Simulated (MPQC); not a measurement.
**[AlH3]− (SMILES [AlH3-]): a first try and a second**

Wanted: the energy of [AlH3]−, OPT2/def2-TZVP.

The calculation is run with MPQC 2.3.1.

3 further runs of the same task are left out: 3 set aside as unsound or not needed.

## 1. The system as given

[AlH3]− has 4 atoms, charge -1, and is taken as a doublet. As SMILES, `[AlH3-]`. Geometry: a GFN2-xTB relaxation, a rough one for these elements and not checked as a minimum.

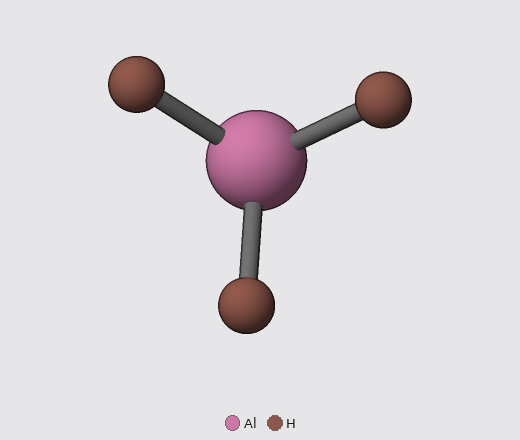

Viewed from a chosen angle; aluminium pink, hydrogen brown.

## 2. Try one

Input file job.in:

```
% AlH3
molecule<Molecule>: (
   symmetry = c1
   unit = bohr
   { atoms geometry } = {
      Al [ -0.30435929     0.86048679    -0.58063725 ]
      H  [ 0.89179955     1.42498578     2.31385626 ]
      H  [ -2.55133814    -1.29230811     0.09543117 ]
      H  [ 1.96389788    -0.99316446    -1.82866907 ]
   }
)
basis<GaussianBasisSet>: (
   name = "def2-TZVP"
   molecule = $:molecule
   basisdir = "."
   puream = yes
)
mpqc: (
   checkpoint = no
   savestate = no
   restart = no
   do_energy = yes
   do_gradient = no
   optimize = no
   mole<MBPT2>: (
      molecule = $:molecule
      basis = $:basis
      memory = 1000000000
      method = opt2
      nfzc = 0
      algorithm = v2lb
      reference<CLHF>: (
         molecule = $:molecule
         basis = $:basis
         total_charge = -1
         memory = 1000000000
         print_evals = yes
         maxiter = 100
         guess_wavefunction<CLHF>: (
            molecule = $:molecule
            total_charge = -1
            memory = 1000000000
            value_accuracy = 1e-3
            basis<GaussianBasisSet>: (
               name = "STO-2G"
               molecule = $:molecule
            )
         )
      )
   )
)
```

The basis set def2-TZVP is read from a file made from the Basis Set Exchange's data (not shown).

The run is started by

```bash
mpqc job.in > job.out
```

What it wrote:

```text
MPQC: Massively Parallel Quantum Chemistry
[...]
      CLSCF::init: Warning, there's a leftover electron.
        total_charge = -1
[...]
      CLSCF::init: total charge = 0
[...]
      nbasis = 12
  CLSCF::init: Warning, there's a leftover electron.
    total_charge = -1
[...]
      iter     1 energy = -233.5899114595 delta = 5.79606e-01
[...]
  LUMO is     9   A =  -0.031078
  total scf energy = -243.5754931455
[...]
Value of the MolecularEnergy: -243.7815719277
[...]
        symmetry = c1
[...]
```

Wall time 2.9 s (1 thread of Arm Neoverse V2, shared host); peak memory 0.14 GiB.

## 3. What went wrong

The run finished; that doesn't make the result usable.

The fault: the electron count doesn't fit the spin or reference typed: an even count needs an odd multiplicity, an odd count an even one. To mend it: reference ROHF in place of restricted closed shell.

## 4. Try two

Input file run.in:

```
molecule<Molecule>: (
   symmetry = c1
   unit = bohr
   { atoms geometry } = {
      Al [ -0.30435929   0.86048679  -0.58063725 ]
      H  [ 0.89179955   1.42498578   2.31385626 ]
      H  [ -2.55133814  -1.29230811   0.09543117 ]
      H  [ 1.96389788  -0.99316446  -1.82866907 ]
   }
)
basis<GaussianBasisSet>: (
   name = "def2-TZVP"
   molecule = $:molecule
   basisdir = "."
   puream = yes
)
mpqc: (
   checkpoint = no
   savestate = no
   restart = no
   do_energy = yes
   do_gradient = no
   optimize = no
   mole<MBPT2>: (
      molecule = $:molecule
      basis = $:basis
      memory = 1000000000
      method = opt2
      nfzc = 0
      algorithm = v2lb
      reference<HSOSHF>: (
         molecule = $:molecule
         basis = $:basis
         total_charge = -1
         multiplicity = 2
         memory = 1000000000
         print_evals = yes
         maxiter = 80
         guess_wavefunction<HSOSHF>: (
            molecule = $:molecule
            total_charge = -1
            multiplicity = 2
            memory = 1000000000
            value_accuracy = 1e-3
            basis<GaussianBasisSet>: (
               name = "STO-2G"
               molecule = $:molecule
            )
         )
      )
   )
)
```

The basis set def2-TZVP is read from a file made from the Basis Set Exchange's data (not shown).

The run is started by

```bash
mpqc -o run.out run.in
```

What it wrote:

```text
MPQC: Massively Parallel Quantum Chemistry
[...]
      HSOSSCF::init: total charge = -1
[...]
   npass  rest  nbasis  nshell  nfuncmax  ndocc  nsocc  nvir  nfzc  nfzv
[...]
      iter     1 energy = -233.4989456324 delta = 6.00511e-01
[...]
  LUMO is    10   A =   0.303458
  total scf energy = -243.6263138690
[...]
Value of the MolecularEnergy: -243.8370395310
[...]
        symmetry = c1
[...]
```

Wall time 3.9 s (1 thread of Arm Neoverse V2, shared host); peak memory 0.2 GiB.

## 5. Outcome

At OPT2/def2-TZVP:

| quantity | value |
| --- | --- |
| total energy | -243.83704 Eh |
| correlation energy | -210.7 mEh |
